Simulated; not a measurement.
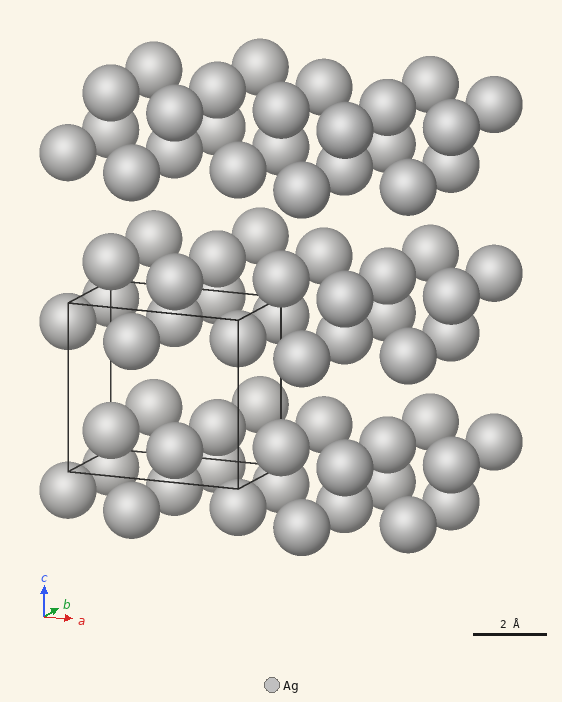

*The structure as given in the input (spheres-only view of the cell 2 times as large as that of the calculation, set on its symmetry axes, repeated 2 × 2 × 2, seen slightly off an axis).*

Single-point calculation, with input and output: Ag

The run: single-point calculation of Ag (C2/m, 2 atoms in the cell). Method and program: DFT, r2SCAN, plane waves, PAW.

The structure was built on a prototype by a generator; it need not be a known phase.

Input file
```yaml
crystal:
  lattice:
    - [2.9401015088, 0.0, 0.0]
    - [-1.4700507544, 2.5462025963, 0.0]
    - [0.0, 0.0, 4.7629644442]
  atoms:
    - { symbol: Ag, position: [0.2533333333, 0.6266666667, 0.19] }
    - { symbol: Ag, position: [0.7466666667, 0.3733333333, 0.81] }
kpoints:
  mp_grid: { grid: [12, 12, 6] }
scf:
  occupations: { method: fermi_dirac, width: 0.05 }
  max_iter: 100
hamiltonian:
  xc: r2scan
  pseudopotentials: { kind: paw }
output:
  forces: true
  stress: true
  eigenvalues: true
  efg: { contact_densities: true }
  populations: true
magnetization:
  spin_polarized: 2.5
```

Machine: 1 thread of Intel Xeon (Sapphire Rapids), 16 GiB of memory available, shared host.

Launch command:
```bash
dft run input.yaml --threads 1 --pin off --max-ram 2048MiB --backend cpu --events-out ev --progress --plain --runs-dir out
```

Log
```
Error: YAML parse error: error: line 24 column 19: invalid boolean (strict mode expects true/false)
  --> <input>:24:19
   |
22 |   populations: true
23 | magnetization:
24 |   spin_polarized: 2.5
   |                   ^ invalid boolean (strict mode expects true/false)
```

What the run reported

- outcome: refused by the program
- space group (tolerance 0.01 Å): C2/m (12)

Diagnosis

A setting was made wrong on purpose: a value of the wrong type (`magnetization.spin_polarized`). The program refused the input: “YAML parse error: error: line 24 column 19: invalid boolean (strict mode expects true/false) --> <input>:24:19 | 22 | populations: true 23 | magnetization: 24 | spin_polarized: 2.5 | ^ invalid boolean (strict mode expects true/false)”

Timing: the run behind this (2 atoms in its input) lasted 0.03 s of wall time on one thread of Intel Xeon Platinum 8488C (Sapphire Rapids). The machine was shared, and the program was a development build.
